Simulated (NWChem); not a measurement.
**Single-point calculation of BOF**

- system: BOF
- method: PBE/def2-SVPD, RKS, dispersion D3(BJ) (NWChem 7.3.0)

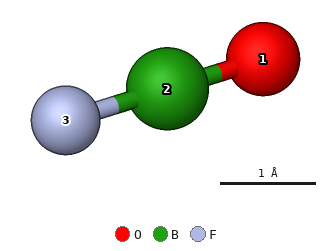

Fig. 1: The structure as given in the input (ball-and-stick view, seen at a tilt; atoms are numbered from 1 in the order of the input). Bond lengths as drawn: B–F 1.28 Å and B–O 1.21 Å.

Input
```
start test
title "BFO"
memory stack 880 mb heap 220 mb global 1100 mb
geometry units angstrom noautosym nocenter noautoz
  O        0.093140       5.202680      -0.899620
  B        0.297950       5.689270      -1.983830
  F        0.515790       6.206570      -3.136580
end
basis spherical bse
  * library def2-SVPD
end
dft
  xc xpbe96 cpbe96
  disp vdw 4
  grid fine
  convergence energy 1e-08
  maxiter 100
  mulliken
  print low
end
task dft energy
```

Run on 1 thread of Intel Xeon @ 2.50GHz (Skylake/Cascade Lake), 16 GiB of memory available, shared host.

Command:
```bash
nwchem test.nw > test.out
```

Output
```
Northwest Computational Chemistry Package (NWChem) 7.3.0
             --------------------------------------------------------

           Job information
           ---------------

    nwchem branch   = 7.3.0
    use scalapack   = T
    input           = test.nw
    prefix          = test.
    data base       = ./test.db
    status          = startup
    nproc           =        1

           Memory information
           ------------------

    heap     =     28835838 doubles =      220.0 Mbytes
    stack    =    115343355 doubles =      880.0 Mbytes
    global   =    144179200 doubles =     1100.0 Mbytes (distinct from heap & stack)
    total    =    288358393 doubles =     2200.0 Mbytes
    verify   = yes
    hardfail = no

           Directory information
           ---------------------

  0 permanent = .
  0 scratch   = .

                                NWChem Input Module
                                -------------------

                                        BFO
                                        ---

 Scaling coordinates for geometry "geometry" by  1.889725989
 (inverse scale =  0.529177249)

                             Geometry "geometry" -> ""
                             -------------------------

 Output coordinates in angstroms (scale by  1.889725989 to convert to a.u.)

  No.       Tag          Charge          X              Y              Z
 ---- ---------------- ---------- -------------- -------------- --------------
    1 O                    8.0000     0.09314000     5.20268000    -0.89962000
    2 B                    5.0000     0.29795000     5.68927000    -1.98383000
    3 F                    9.0000     0.51579000     6.20657000    -3.13658000

      Atomic Mass
      -----------

      O                 15.994910
      B                 11.009310
      F                 18.998400

 Effective nuclear repulsion energy (a.u.)      51.4390280108

            Nuclear Dipole moment (a.u.)
            ----------------------------
        X                 Y               Z
 ---------------- ---------------- ----------------
    12.9956078289   237.9673733858   -85.6902485617

            XYZ format geometry
            -------------------
     3
 geometry
 O                     0.09314000     5.20268000    -0.89962000
 B                     0.29795000     5.68927000    -1.98383000
 F                     0.51579000     6.20657000    -3.13658000

 ==============================================================================
                                internuclear distances
 ------------------------------------------------------------------------------
       center one      |      center two      | atomic units |  angstroms
 ------------------------------------------------------------------------------
    2 B                |   1 O                |     2.27885  |     1.20591
    3 F                |   2 B                |     2.42290  |     1.28214
 ------------------------------------------------------------------------------
                         number of included internuclear distances:          2
 ==============================================================================

 ==============================================================================
                                 internuclear angles
 ------------------------------------------------------------------------------
        center 1       |       center 2       |       center 3       |  degrees
 ------------------------------------------------------------------------------
    1 O                |   2 B                |   3 F                |   180.00
 ------------------------------------------------------------------------------
                            number of included internuclear angles:          1
 ==============================================================================

 Summary of "ao basis" -> "" (spherical)
 ------------------------------------------------------------------------------
       Tag                 Description            Shells   Functions and Types
 ---------------- ------------------------------  ------  ---------------------
 *                         def2-SVPD                  on all atoms

  pbe96 is a nonlocal functional; adding pw91lda local functional.

                                 NWChem DFT Module
                                 -----------------

                                        BFO

                      Basis "ao basis" -> "ao basis" (spherical)
                      -----
  [basis functions not shown]

 Summary of "ao basis" -> "ao basis" (spherical)
 ------------------------------------------------------------------------------
       Tag                 Description            Shells   Functions and Types
 ---------------- ------------------------------  ------  ---------------------
 O                         def2-SVPD                 9       23   4s3p2d
 B                         def2-SVPD                 8       20   4s2p2d
 F                         def2-SVPD                 9       23   4s3p2d

  Caching 1-el integrals
   Time after variat. SCF:      0.1

     ---------------------------------------------
      Total Density - Mulliken Population Analysis
     ---------------------------------------------

    Atom       Charge   Shell Charges
 -----------   ------   -------------------------------------------------------
    1 O    8     8.94   1.99  1.14  0.63  0.10  3.16  1.76  0.14  0.01  0.02
    2 B    5     3.67   1.99  0.74 -0.14 -0.01  0.99 -0.07  0.16  0.01
    3 F    9     9.38   1.99  1.14  0.70  0.08  3.44  1.92  0.09  0.00  0.01
   Time prior to 1st pass:      0.1

           Memory utilization after 1st SCF pass:
           Heap Space remaining (MW):        0.00                  46
          Stack Space remaining (MW):      115.34           115342884

   convergence    iter        energy       DeltaE   RMS-Dens  Diis-err    time
 ---------------- ----- ----------------- --------- --------- ---------  ------
 d= 0,ls=0.0,diis     1   -199.5120350471 -2.51D+02  3.81D-02  1.11D+00     0.6
 d= 0,ls=0.0,diis     2   -198.4478237891  1.06D+00  2.89D-02  1.11D+01     1.1
 d= 0,ls=0.0,diis     3   -199.6363226387 -1.19D+00  5.39D-03  2.31D-01     1.5
 d= 0,ls=0.0,diis     4   -199.6518081779 -1.55D-02  1.71D-03  6.47D-02     1.9
 d= 0,ls=0.0,diis     5   -199.6569413430 -5.13D-03  5.09D-04  1.55D-03     2.4
  Resetting Diis
 d= 0,ls=0.0,diis     6   -199.6570806090 -1.39D-04  1.18D-04  4.51D-05     2.8
 d= 0,ls=0.0,diis     7   -199.6570868678 -6.26D-06  2.95D-05  7.23D-07     3.3
 d= 0,ls=0.0,diis     8   -199.6570866041  2.64D-07  1.54D-05  3.63D-06     3.7
 d= 0,ls=0.0,diis     9   -199.6570869346 -3.30D-07  4.44D-06  1.65D-07     4.1
 d= 0,ls=0.0,diis    10   -199.6570869475 -1.29D-08  1.54D-06  2.42D-08     4.6
 d= 0,ls=0.0,diis    11   -199.6570869499 -2.36D-09  2.65D-07  6.16D-10     5.0

         Total DFT energy =     -199.657086949904
      One electron energy =     -377.091292518312
           Coulomb energy =      148.866732014096
    Exchange-Corr. energy =      -22.870697653153
 Nuclear repulsion energy =       51.439028010840

    Dispersion correction =       -0.000856803375

 Numeric. integr. density =       21.999999953369

     Total iterative time =      4.9s

     ---------------------------------------------
      Total Density - Mulliken Population Analysis
     ---------------------------------------------

    Atom       Charge   Shell Charges
 -----------   ------   -------------------------------------------------------
    1 O    8     8.25   1.99  1.12  0.61  0.16  2.82  1.41  0.11  0.01  0.01
    2 B    5     4.51   1.98  0.84 -0.24 -0.02  1.67  0.01  0.20  0.06
    3 F    9     9.24   1.99  1.15  0.69  0.19  3.36  1.74  0.11  0.01  0.01

     -------------------------------------------
      Total Density - Lowdin Population Analysis
     -------------------------------------------

    Atom       Charge   Shell Charges
 -----------   ------   -------------------------------------------------------
    1 O    8     8.12   1.97  0.87  0.53  0.11  2.62  1.65  0.24  0.02  0.09
    2 B    5     4.87   1.94  0.34  0.10  0.04  1.32  0.41  0.49  0.24
    3 F    9     9.01   1.98  0.95  0.60  0.11  3.18  1.83  0.24  0.01  0.11

 Task  times  cpu:        5.0s     wall:        5.0s
 Total times  cpu:        5.0s     wall:        5.0s
```

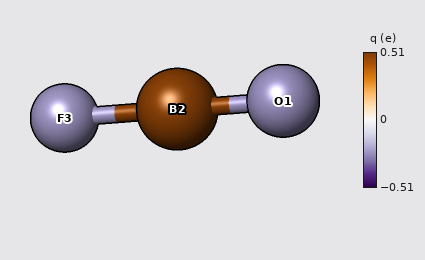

Fig. 2: Mulliken charges, as the colour of each atom (ball-and-stick view, seen at a tilt; atoms are numbered from 1 in the order of the input). By element: O −0.25, B +0.49 and F −0.24 e.

Key numbers

- outcome: converged
- total energy: −199.657087 hartree
- dispersion energy: −0.000857 hartree
- wall time: 5.7 s
- peak memory: 0.12 GiB
